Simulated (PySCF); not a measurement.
# SVWN5/SBKJC (core potential) run of RbF (SMILES [F][Rb])

What is the vertical ionisation energy of RbF at SVWN5/SBKJC (core potential)? 

Program for the calculation: PySCF 2.14.0.

5 further runs of the same task are left out: 5 set aside as unsound or not needed.

### Step 1. The system as given

The species is RbF (2 atoms), meant as a singlet with charge 0. As SMILES, `[F][Rb]`. The shape comes from GFN2-xTB, which is rough for such elements, and wasn't checked as a minimum.

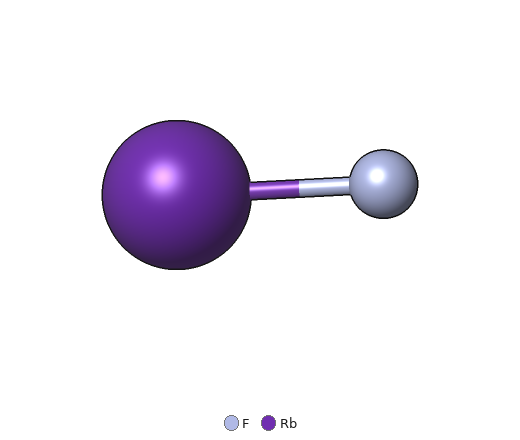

Viewed from a chosen angle; fluorine light blue, rubidium purple.

### Step 2. A single-point energy at SVWN5/SBKJC (core potential)

File job.py:

```python
from pyscf import gto, dft

molecule = gto.Mole()
molecule.atom = '''
F        0.000000       0.000000       0.000000
Rb       0.000000       0.000000       2.197590
'''
molecule.verbose = 3
molecule.basis = 'sbkjc'
molecule.max_memory = 1860
molecule.ecp = 'sbkjc'
molecule.build()

mf = dft.RKS(molecule, xc='svwn')
mf.conv_tol = 1e-10
mf.grids.level = 5
mf.kernel()
if not mf.converged:
    mf = mf.newton().run(mf.mo_coeff, mf.mo_occ)

energy = mf.e_tot
print('E(%s) = %.9f' % ('SVWN5', energy))
```

Started as:

```
$ OMP_NUM_THREADS=1 python job.py
```

Standard output:

```text
converged SCF energy = -24.2754903175385
E(SVWN5) = -24.275490318
```

Run time: 1.2 s. Hardware: 1 thread of Arm Neoverse V1, shared host; peak memory 0.13 GiB.

### Step 3. The doublet cation

File input.xyz:

```xyz
2

F      0.000000     0.000000     0.000000
Rb     0.000000     0.000000     2.197590
```

File input.py:

```python
from pyscf import gto, dft

mol = gto.M(
    atom='input.xyz',
    spin=1,
    basis='sbkjc',
    max_memory=1860,
    ecp='sbkjc',
    verbose=3,
    charge=1,
)

myscf = dft.UKS(mol)
myscf.xc = 'svwn'
myscf.conv_tol = 1e-10
myscf.grids.level = 5
myscf.kernel()
if not myscf.converged:
    myscf = myscf.newton().run(myscf.mo_coeff, myscf.mo_occ)

energy = myscf.e_tot
print('Final energy', energy)
```

Started as:

```
$ OMP_NUM_THREADS=1 python input.py
```

Standard output:

```text
WARN: HOMO -1.03691384471016 >= LUMO -1.0368210954489

converged SCF energy = -23.9326709403775  <S^2> = 0.75083871  2S+1 = 2.0008385
Final energy -23.932670940377474
```

Run time: 1.3 s. Hardware: 1 thread of Arm Neoverse V1, shared host; peak memory 0.13 GiB.

### Step 4. What came out

Level: SVWN5/SBKJC (core potential).

| quantity | value |
| --- | --- |
| singlet RbF: total energy | -24.27549 Eh |
| singlet RbF: dipole moment | 9.48 D |
| singlet RbF: HOMO energy | -3.27 eV |
| singlet RbF: LUMO energy | -1.27 eV |
| singlet RbF: HOMO–LUMO gap | 2.00 eV |
| doublet cation: total energy | -23.93267 Eh |
| doublet cation: HOMO energy (highest over α and β) | -16.17 eV |
| doublet cation: LUMO energy (lowest over α and β) | -16.05 eV |
| doublet cation: ⟨S²⟩ | 0.751 |
| vertical ionisation energy (to the doublet cation) | 9.329 eV |

In words: The vertical ionisation energy comes to 9.33 eV (215 kcal/mol). The negative HOMO energy of the first species, 3.27 eV, lies 6.06 eV below that difference.
